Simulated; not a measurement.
# Geometry relaxation, with input and output: Cs$_{3}$Cd (part 1 of 3)

Cs$_{3}$Cd (R-3c, 8 atoms in the cell), computed with DFT PBE, scalar-relativistic, plane waves, PAW, no spin polarisation.

The structure was made by swapping elements on the sites of another compound; it need not be a known phase. It belongs to a series of runs on one base structure; here: AlF3 type (R-3c, No. 167). Figures and captions count atoms from 1; the log counts them from 0 in places.

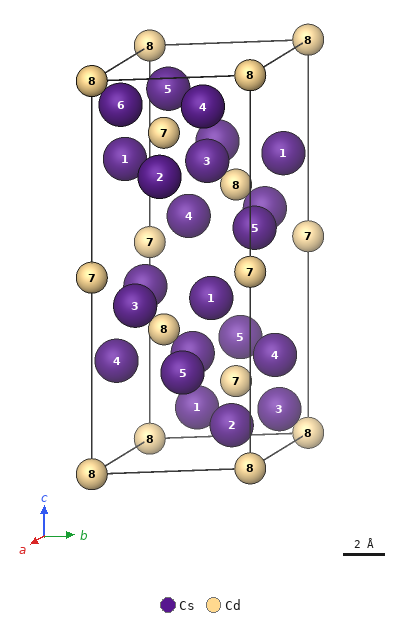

*The structure as given in the input (spheres-only view of the cell 3 times as large as that of the calculation, set on its symmetry axes, seen slightly off an axis; atoms are numbered from 1 in the order of the input).*

### Input file
```yaml
crystal:
  lattice:
    - [3.9169563461, 2.2614558007, 6.5917825002]
    - [-3.9169563461, 2.2614558007, 6.5917825002]
    - [0.0, -4.5229116015, 6.5917825002]
  atoms:
    - { symbol: Cs, position: [0.1775, 0.3225, 0.75] }
    - { symbol: Cs, position: [0.75, 0.1775, 0.3225] }
    - { symbol: Cs, position: [0.3225, 0.75, 0.1775] }
    - { symbol: Cs, position: [0.8225, 0.6775, 0.25] }
    - { symbol: Cs, position: [0.25, 0.8225, 0.6775] }
    - { symbol: Cs, position: [0.6775, 0.25, 0.8225] }
    - { symbol: Cd, position: [0.5, 0.5, 0.5] }
    - { symbol: Cd, position: [0.0, 0.0, 0.0] }
basis:
  ecutwfc: 420
kpoints:
  mp_grid: { grid: [3, 3, 3] }
hamiltonian:
  xc: pbe
scf:
  occupations: { method: gaussian, width: 0.1 }
  lower_state_search: "off"
output:
  forces: true
  stress: true
  eigenvalues: true
relax:
  adjacent_minimum: "off"
  f_tol: 0.04
  max_steps: 70
  cell: { stress_tol: 0.4 }
```

Command:
```bash
dft run input.yaml --threads 1 --pin off --max-ram 2560MiB --backend cpu --events-out ev --progress --plain --runs-dir out
```

### What the program printed
```
Engine: dft, x86_64-unknown-linux-gnu
Pseudopotentials: kind: paw
Pseudopotential: Cs, paw, valence charge 9, recommended cutoff 420 eV (normal), Cs.paw
Pseudopotential: Cd, paw, valence charge 20, recommended cutoff 420 eV (normal), Cd.paw
Functional definition: PBE
  parameter kappa = 0.804
  parameter beta = 0.06672455060314922
  exchange = pbe_x(kappa = kappa, mu = beta*pi^2/3)
  correlation = pbe_c(beta = beta)
Crystal: 8 atoms, lattice volume = 350.341 Å³
Basis set: ecut = 420 eV, 6833 PW (Γ), exchange–correlation on 108×108×108 points (8 copies of the dense FFT grid, shifted against one another)
Bands: 57, of which v1, the nominal top of the filled ones, is band 47 counted from 1 (46 counted from 0)
Symmetry: 12 space group operations
Space group: R-3c (ITA 167), of the structure as read, at distance tolerance 7.0e-5 Å
k-points: 6 of 27
Non-local potential: Cs, projectors of the file, l = 0: 3, l = 1: 2, l = 2: 2, l = 3: 2
Non-local potential: Cd, projectors of the file, l = 0: 3, l = 1: 2, l = 2: 2, l = 3: 1
PAW form: soft (Blöchl's): semilocal exchange-correlation on the pseudo side does not see the compensation charge
PAW one-centre angular grid: Cs, 194 points (default); XC on 64 Gauss nodes
PAW one-centre angular grid: Cd, 590 points (default); XC on 64 Gauss nodes
Initial density: superposition of atomic densities (neutral atoms: chi_scale 0, normalization atom), corrected by the library's trained network
Initial wavefunctions: pseudopotential atomic-orbital guess
Functional: x = pbe(κ = 0.804, μ = 0.2195149727645171), c = pbe(β = 0.06672455060314922)
SCF iter   1: F=—  HF=-50522.834504 eV  |F-HF|=—  |Δ(HF+E_count)|=         —  Δρ=1.50e-2  dr2=3.84e0  ethr=1.77e-3  ⟨swp⟩=12.0  Hψ=1876  notcnv=0
preconditioner: auto → Resta (q_TF=auto, 2.191 Å⁻¹)  ε∞=3.7  [insulator: Δε(μ)=0.111 eV  Ē_g=9.863 eV  σ=0.100 eV  W_gap=0.54  n_scr=58 (ndim 8)  ℏωp=16.1 eV  f_vac=0.000  D(μ)=4.19/eV (n_scr^D=14)  ε∞_Penn≈3.7]
SCF iter   2: F=—  HF=-50522.019107 eV  |F-HF|=—  |Δ(HF+E_count)|=   8.15e-1  Δρ=5.11e-3  dr2=2.03e-1  ethr=1.77e-3  ⟨swp⟩=3.2  Hψ=650  notcnv=0  defer=17
preconditioner: auto → Kerker (q_TF=auto, 2.191 Å⁻¹)  [metal: Δε(μ)=0.015 eV  Ē_g=10.196 eV  σ=0.100 eV  W_gap=0.08  n_scr=58 (ndim 8)  ℏωp=16.1 eV  f_vac=0.000  D(μ)=13.26/eV (n_scr^D=112)]
SCF iter   3: F=—  HF=-50521.978927 eV  |F-HF|=—  |Δ(HF+E_count)|=   4.02e-2  Δρ=1.01e-3  dr2=8.13e-3  ethr=2.16e-4  ⟨swp⟩=2.5  Hψ=641  notcnv=0  defer=17
SCF iter   4: F=—  HF=-50521.977997 eV  |F-HF|=—  |Δ(HF+E_count)|=   9.30e-4  Δρ=4.12e-4  dr2=9.95e-4  ethr=8.65e-6  ⟨swp⟩=2.0  Hψ=359  notcnv=0  defer=17
SCF iter   5: F=—  HF=-50521.978168 eV  |F-HF|=—  |Δ(HF+E_count)|=   1.71e-4  Δρ=9.99e-5  dr2=7.66e-5  ethr=1.06e-6  ⟨swp⟩=2.0  Hψ=526  notcnv=0  defer=17
SCF iter   6: F=—  HF=-50521.978112 eV  |F-HF|=—  |Δ(HF+E_count)|=   5.55e-5  Δρ=3.15e-5  dr2=4.29e-6  ethr=8.15e-8  ⟨swp⟩=2.0  Hψ=541  notcnv=0  defer=17
SCF iter   7: F=—  HF=-50521.978114 eV  |F-HF|=—  |Δ(HF+E_count)|=   1.34e-6  Δρ=1.27e-5  dr2=1.04e-6  ethr=4.57e-9  ⟨swp⟩=2.0  Hψ=559  notcnv=0  defer=17
SCF iter   8: F=—  HF=-50521.978114 eV  |F-HF|=—  |Δ(HF+E_count)|=   5.91e-7  Δρ=3.84e-6  dr2=1.09e-7  ethr=1.11e-9  ⟨swp⟩=2.7  Hψ=542  notcnv=0  defer=17
SCF iter   9: F=-50521.978114 eV  HF=-50521.978114 eV  |F-HF|=4.74e-9  |Δ(HF+E_count)|=   6.31e-8  Δρ=1.13e-6  dr2=8.40e-9  ethr=1.06e-10  ⟨swp⟩=14.5  Hψ=1383  notcnv=0
SCF 1 converged in 9 iterations: F = -50521.978114 eV  dr2 = 8.40e-9
  greatest PAW one-centre occupation: 1.000 electrons in one spin orbital (limit 2), on the Cd atom at site 6 (counted from 0), in its partial waves of l = 0
relax step   1: F+E_penalty+E_count = -50521.97811419 eV  Δ(F+E_penalty+E_count) = +0.000e0 eV  max|allowed force component| = 1.107e0 eV/Å  Δτ_max = 0.0000 Å  P = +14.330 GPa  Ω = 350.341 Å³  (9 SCF iters, dr2 threshold 1.00e-7 eV, accepted)
Crystal: 8 atoms, lattice volume = 403.605 Å³
Basis set: ecut = 420 eV, 7883 PW (Γ), exchange–correlation on 108×108×108 points (8 copies of the dense FFT grid, shifted against one another)
Initial density: handed on by an earlier stage of this run
Initial wavefunctions: those handed on with the density
iter 1 solved again at ethr=2.32e-4 eV; its pass at ethr=3.10e-3 eV (dr2=2.18e-1 eV) is discarded
SCF iter   1: F=—  HF=-50526.369922 eV  |F-HF|=—  |Δ(HF+E_count)|=         —  Δρ=5.29e-3  dr2=2.23e-1  ethr=2.32e-4  ⟨swp⟩=1.0  Hψ=1868  notcnv=0
preconditioner: auto → Resta (q_TF=auto, 2.140 Å⁻¹)  ε∞=3.2  [insulator: Δε(μ)=0.099 eV  Ē_g=10.126 eV  σ=0.100 eV  W_gap=0.51  n_scr=58 (ndim 8)  ℏωp=15.0 eV  f_vac=0.000  D(μ)=8.27/eV (n_scr^D=58)  ε∞_Penn≈3.2]
SCF iter   2: F=—  HF=-50526.318846 eV  |F-HF|=—  |Δ(HF+E_count)|=   5.11e-2  Δρ=2.48e-3  dr2=2.08e-2  ethr=2.32e-4  ⟨swp⟩=2.0  Hψ=489  notcnv=0
preconditioner: auto → Kerker (q_TF=auto, 2.140 Å⁻¹)  [metal: Δε(μ)=0.085 eV  Ē_g=9.995 eV  σ=0.100 eV  W_gap=0.45  n_scr=58 (ndim 8)  ℏωp=15.0 eV  f_vac=0.000  D(μ)=7.81/eV (n_scr^D=58)]
SCF iter   3: F=—  HF=-50526.316635 eV  |F-HF|=—  |Δ(HF+E_count)|=   2.21e-3  Δρ=1.18e-3  dr2=7.55e-3  ethr=2.21e-5  ⟨swp⟩=1.3  Hψ=446  notcnv=0
SCF iter   4: F=—  HF=-50526.316366 eV  |F-HF|=—  |Δ(HF+E_count)|=   2.69e-4  Δρ=3.63e-4  dr2=1.29e-3  ethr=8.04e-6  ⟨swp⟩=2.5  Hψ=541  notcnv=0
SCF iter   5: F=—  HF=-50526.316401 eV  |F-HF|=—  |Δ(HF+E_count)|=   3.54e-5  Δρ=1.70e-4  dr2=3.30e-4  ethr=1.37e-6  ⟨swp⟩=2.5  Hψ=588  notcnv=0
SCF iter   6: F=—  HF=-50526.316384 eV  |F-HF|=—  |Δ(HF+E_count)|=   1.69e-5  Δρ=3.82e-5  dr2=1.54e-5  ethr=3.51e-7  ⟨swp⟩=2.5  Hψ=548  notcnv=0
SCF iter   7: F=-50526.316386 eV  HF=-50526.316386 eV  |F-HF|=4.35e-7  |Δ(HF+E_count)|=   1.86e-6  Δρ=1.00e-5  dr2=6.19e-7  ethr=8.51e-10  ⟨swp⟩=7.0  Hψ=1760  notcnv=0
SCF 2 converged in 7 iterations: F = -50526.316386 eV  dr2 = 6.19e-7
  greatest PAW one-centre occupation: 1.000 electrons in one spin orbital (limit 2), on the Cd atom at site 7 (counted from 0), in its partial waves of l = 0
relax step   2: F+E_penalty+E_count = -50526.31638636 eV  Δ(F+E_penalty+E_count) = -4.338e0 eV  max|allowed force component| = 9.043e-1 eV/Å  Δτ_max = 0.0870 Å  P = +9.007 GPa  Ω = 403.605 Å³  energy of the carried Pulay correction = -2.834e-3 eV  (7 SCF iters, dr2 threshold 8.00e-7 eV, accepted)
Crystal: 8 atoms, lattice volume = 462.476 Å³
Basis set: ecut = 420 eV, 9043 PW (Γ), exchange–correlation on 108×108×108 points (8 copies of the dense FFT grid, shifted against one another)
iter 1 solved again at ethr=1.24e-4 eV; its pass at ethr=3.10e-3 eV (dr2=1.17e-1 eV) is discarded
SCF iter   1: F=—  HF=-50529.682789 eV  |F-HF|=—  |Δ(HF+E_count)|=         —  Δρ=4.45e-3  dr2=1.17e-1  ethr=1.24e-4  ⟨swp⟩=2.0  Hψ=2051  notcnv=0
preconditioner: auto → Resta (q_TF=auto, 2.092 Å⁻¹)  ε∞=3.0  [insulator: Δε(μ)=0.198 eV  Ē_g=9.874 eV  σ=0.100 eV  W_gap=0.52  n_scr=64 (ndim 8)  ℏωp=14.0 eV  f_vac=0.000  D(μ)=4.01/eV (n_scr^D=14)  ε∞_Penn≈3.0]
SCF iter   2: F=—  HF=-50529.654147 eV  |F-HF|=—  |Δ(HF+E_count)|=   2.86e-2  Δρ=2.01e-3  dr2=1.49e-2  ethr=1.24e-4  ⟨swp⟩=2.3  Hψ=527  notcnv=0
preconditioner: auto → Kerker (q_TF=auto, 2.092 Å⁻¹)  [metal: Δε(μ)=0.102 eV  Ē_g=9.799 eV  σ=0.100 eV  W_gap=0.43  n_scr=64 (ndim 8)  ℏωp=14.0 eV  f_vac=0.000  D(μ)=3.77/eV (n_scr^D=14)]
SCF iter   3: F=—  HF=-50529.653237 eV  |F-HF|=—  |Δ(HF+E_count)|=   9.10e-4  Δρ=8.95e-4  dr2=4.92e-3  ethr=1.59e-5  ⟨swp⟩=1.3  Hψ=389  notcnv=0
SCF iter   4: F=—  HF=-50529.653709 eV  |F-HF|=—  |Δ(HF+E_count)|=   4.72e-4  Δρ=2.46e-4  dr2=8.65e-4  ethr=5.24e-6  ⟨swp⟩=2.5  Hψ=553  notcnv=0
SCF iter   5: F=—  HF=-50529.653819 eV  |F-HF|=—  |Δ(HF+E_count)|=   1.10e-4  Δρ=1.22e-4  dr2=2.33e-4  ethr=9.20e-7  ⟨swp⟩=2.0  Hψ=495  notcnv=0
SCF iter   6: F=—  HF=-50529.653822 eV  |F-HF|=—  |Δ(HF+E_count)|=   3.07e-6  Δρ=4.66e-5  dr2=2.25e-5  ethr=2.47e-7  ⟨swp⟩=2.0  Hψ=496  notcnv=0
SCF iter   7: F=-50529.653820 eV  HF=-50529.653820 eV  |F-HF|=2.94e-7  |Δ(HF+E_count)|=   2.00e-6  Δρ=6.91e-6  dr2=3.13e-7  ethr=8.51e-10  ⟨swp⟩=7.0  Hψ=1881  notcnv=0
SCF 3 converged in 7 iterations: F = -50529.653820 eV  dr2 = 3.13e-7
relax step   3: F+E_penalty+E_count = -50529.65382027 eV  Δ(F+E_penalty+E_count) = -3.337e0 eV  max|allowed force component| = 6.720e-1 eV/Å  Δτ_max = 0.1597 Å  P = +5.028 GPa  Ω = 462.476 Å³  energy of the carried Pulay correction = -5.538e-3 eV  (7 SCF iters, dr2 threshold 8.00e-7 eV, accepted)
Crystal: 8 atoms, lattice volume = 518.001 Å³
Basis set: ecut = 420 eV, 10081 PW (Γ), exchange–correlation on 108×108×108 points (8 copies of the dense FFT grid, shifted against one another)
iter 1 solved again at ethr=9.35e-5 eV; its pass at ethr=3.10e-3 eV (dr2=8.78e-2 eV) is discarded
SCF iter   1: F=—  HF=-50531.654727 eV  |F-HF|=—  |Δ(HF+E_count)|=         —  Δρ=3.58e-3  dr2=8.57e-2  ethr=9.35e-5  ⟨swp⟩=2.0  Hψ=2150  notcnv=0
preconditioner: auto → Resta (q_TF=auto, 2.053 Å⁻¹)  ε∞=2.9  [insulator: Δε(μ)=0.142 eV  Ē_g=9.719 eV  σ=0.100 eV  W_gap=0.60  n_scr=64 (ndim 8)  ℏωp=13.3 eV  f_vac=0.000  D(μ)=2.46/eV (n_scr^D=8)  ε∞_Penn≈2.9]
SCF iter   2: F=—  HF=-50531.634141 eV  |F-HF|=—  |Δ(HF+E_count)|=   2.06e-2  Δρ=1.59e-3  dr2=1.24e-2  ethr=9.12e-5  ⟨swp⟩=2.7  Hψ=589  notcnv=0
SCF iter   3: F=—  HF=-50531.633204 eV  |F-HF|=—  |Δ(HF+E_count)|=   9.37e-4  Δρ=5.11e-4  dr2=1.55e-3  ethr=1.32e-5  ⟨swp⟩=3.0  Hψ=532  notcnv=0
SCF iter   4: F=—  HF=-50531.633543 eV  |F-HF|=—  |Δ(HF+E_count)|=   3.39e-4  Δρ=1.44e-4  dr2=1.93e-4  ethr=1.65e-6  ⟨swp⟩=2.0  Hψ=434  notcnv=0
SCF iter   5: F=—  HF=-50531.633689 eV  |F-HF|=—  |Δ(HF+E_count)|=   1.46e-4  Δρ=3.61e-5  dr2=2.53e-5  ethr=2.05e-7  ⟨swp⟩=2.8  Hψ=623  notcnv=0
SCF iter   6: F=-50531.633698 eV  HF=-50531.633698 eV  |F-HF|=1.68e-7  |Δ(HF+E_count)|=   9.01e-6  Δρ=9.80e-6  dr2=6.40e-7  ethr=8.51e-10  ⟨swp⟩=8.5  Hψ=1957  notcnv=0
SCF 4 converged in 6 iterations: F = -50531.633698 eV  dr2 = 6.40e-7
relax step   4: F+E_penalty+E_count = -50531.63369829 eV  Δ(F+E_penalty+E_count) = -1.980e0 eV  max|allowed force component| = 4.321e-1 eV/Å  Δτ_max = 0.1948 Å  P = +2.409 GPa  Ω = 518.001 Å³  energy of the carried Pulay correction = -7.759e-3 eV  (6 SCF iters, dr2 threshold 8.00e-7 eV, accepted)
Crystal: 8 atoms, lattice volume = 559.273 Å³
Basis set: ecut = 420 eV, 10999 PW (Γ), exchange–correlation on 108×108×108 points (8 copies of the dense FFT grid, shifted against one another)
iter 1 solved again at ethr=7.43e-5 eV; its pass at ethr=3.10e-3 eV (dr2=6.98e-2 eV) is discarded
SCF iter   1: F=—  HF=-50532.510631 eV  |F-HF|=—  |Δ(HF+E_count)|=         —  Δρ=2.67e-3  dr2=7.35e-2  ethr=7.43e-5  ⟨swp⟩=2.2  Hψ=2027  notcnv=0
preconditioner: auto → Resta (q_TF=auto, 2.027 Å⁻¹)  ε∞=2.8  [insulator: Δε(μ)=0.177 eV  Ē_g=9.622 eV  σ=0.100 eV  W_gap=0.73  n_scr=64 (ndim 8)  ℏωp=12.8 eV  f_vac=0.000  D(μ)=2.86/eV (n_scr^D=14)  ε∞_Penn≈2.8]
SCF iter   2: F=—  HF=-50532.494456 eV  |F-HF|=—  |Δ(HF+E_count)|=   1.62e-2  Δρ=1.20e-3  dr2=1.04e-2  ethr=7.43e-5  ⟨swp⟩=2.2  Hψ=462  notcnv=0
SCF iter   3: F=—  HF=-50532.493709 eV  |F-HF|=—  |Δ(HF+E_count)|=   7.47e-4  Δρ=3.19e-4  dr2=7.04e-4  ethr=1.11e-5  ⟨swp⟩=2.8  Hψ=538  notcnv=0
SCF iter   4: F=—  HF=-50532.493870 eV  |F-HF|=—  |Δ(HF+E_count)|=   1.62e-4  Δρ=1.35e-4  dr2=1.28e-4  ethr=7.49e-7  ⟨swp⟩=2.0  Hψ=437  notcnv=0
SCF iter   5: F=—  HF=-50532.493978 eV  |F-HF|=—  |Δ(HF+E_count)|=   1.07e-4  Δρ=3.21e-5  dr2=1.66e-5  ethr=1.36e-7  ⟨swp⟩=3.0  Hψ=653  notcnv=0
SCF iter   6: F=-50532.493990 eV  HF=-50532.493990 eV  |F-HF|=8.22e-8  |Δ(HF+E_count)|=   1.20e-5  Δρ=5.31e-6  dr2=6.60e-7  ethr=8.51e-10  ⟨swp⟩=9.7  Hψ=1931  notcnv=0
SCF 5 converged in 6 iterations: F = -50532.493990 eV  dr2 = 6.60e-7
relax step   5: F+E_penalty+E_count = -50532.49398958 eV  Δ(F+E_penalty+E_count) = -8.603e-1 eV  max|allowed force component| = 2.376e-1 eV/Å  Δτ_max = 0.1948 Å  P = +0.839 GPa  Ω = 559.273 Å³  energy of the carried Pulay correction = -9.240e-3 eV  (6 SCF iters, dr2 threshold 8.00e-7 eV, accepted)
Crystal: 8 atoms, lattice volume = 575.790 Å³
Basis set: ecut = 420 eV, 11277 PW (Γ), exchange–correlation on 108×108×108 points (8 copies of the dense FFT grid, shifted against one another)
iter 1 solved again at ethr=9.41e-5 eV; its pass at ethr=3.10e-3 eV (dr2=8.85e-2 eV) is discarded
SCF iter   1: F=—  HF=-50532.790907 eV  |F-HF|=—  |Δ(HF+E_count)|=         —  Δρ=2.13e-3  dr2=9.00e-2  ethr=9.41e-5  ⟨swp⟩=1.5  Hψ=1722  notcnv=0
preconditioner: auto → Kerker (q_TF=auto, 2.017 Å⁻¹)  [metal: Δε(μ)=0.069 eV  Ē_g=9.558 eV  σ=0.100 eV  W_gap=0.35  n_scr=64 (ndim 8)  ℏωp=12.6 eV  f_vac=0.000  D(μ)=4.79/eV (n_scr^D=14)]
SCF iter   2: F=—  HF=-50532.779462 eV  |F-HF|=—  |Δ(HF+E_count)|=   1.14e-2  Δρ=1.30e-3  dr2=4.32e-2  ethr=9.41e-5  ⟨swp⟩=1.0  Hψ=342  notcnv=0
SCF iter   3: F=—  HF=-50532.771273 eV  |F-HF|=—  |Δ(HF+E_count)|=   8.19e-3  Δρ=4.26e-4  dr2=1.28e-3  ethr=4.60e-5  ⟨swp⟩=2.0  Hψ=555  notcnv=0
SCF iter   4: F=—  HF=-50532.770989 eV  |F-HF|=—  |Δ(HF+E_count)|=   2.84e-4  Δρ=1.59e-4  dr2=3.96e-4  ethr=1.36e-6  ⟨swp⟩=2.0  Hψ=626  notcnv=0
SCF iter   5: F=—  HF=-50532.770932 eV  |F-HF|=—  |Δ(HF+E_count)|=   5.64e-5  Δρ=4.80e-5  dr2=3.72e-5  ethr=4.22e-7  ⟨swp⟩=2.0  Hψ=435  notcnv=0
SCF iter   6: F=—  HF=-50532.770935 eV  |F-HF|=—  |Δ(HF+E_count)|=   2.79e-6  Δρ=1.67e-5  dr2=2.60e-6  ethr=3.96e-8  ⟨swp⟩=2.2  Hψ=545  notcnv=0
SCF iter   7: F=-50532.770938 eV  HF=-50532.770938 eV  |F-HF|=2.48e-7  |Δ(HF+E_count)|=   2.64e-6  Δρ=4.69e-6  dr2=3.64e-7  ethr=8.51e-10  ⟨swp⟩=11.3  Hψ=1676  notcnv=0
SCF 6 converged in 7 iterations: F = -50532.770938 eV  dr2 = 3.64e-7
relax step   6: F+E_penalty+E_count = -50532.77093793 eV  Δ(F+E_penalty+E_count) = -2.769e-1 eV  max|allowed force component| = 8.310e-2 eV/Å  Δτ_max = 0.1999 Å  P = +0.116 GPa  Ω = 575.790 Å³  energy of the carried Pulay correction = -9.797e-3 eV  (7 SCF iters, dr2 threshold 8.00e-7 eV, accepted)
Crystal: 8 atoms, lattice volume = 572.654 Å³
Basis set: ecut = 420 eV, 11193 PW (Γ), exchange–correlation on 108×108×108 points (8 copies of the dense FFT grid, shifted against one another)
iter 1 solved again at ethr=4.58e-5 eV; its pass at ethr=3.10e-3 eV (dr2=4.31e-2 eV) is discarded
```

Time and hardware: the PBE cell relaxation behind this (8 atoms in its input) took 80 s of wall time on one thread of Intel Xeon 6975P-C (Granite Rapids), with a peak memory of 0.94 GiB. The host was shared, so the time is rough. The program was a development build.
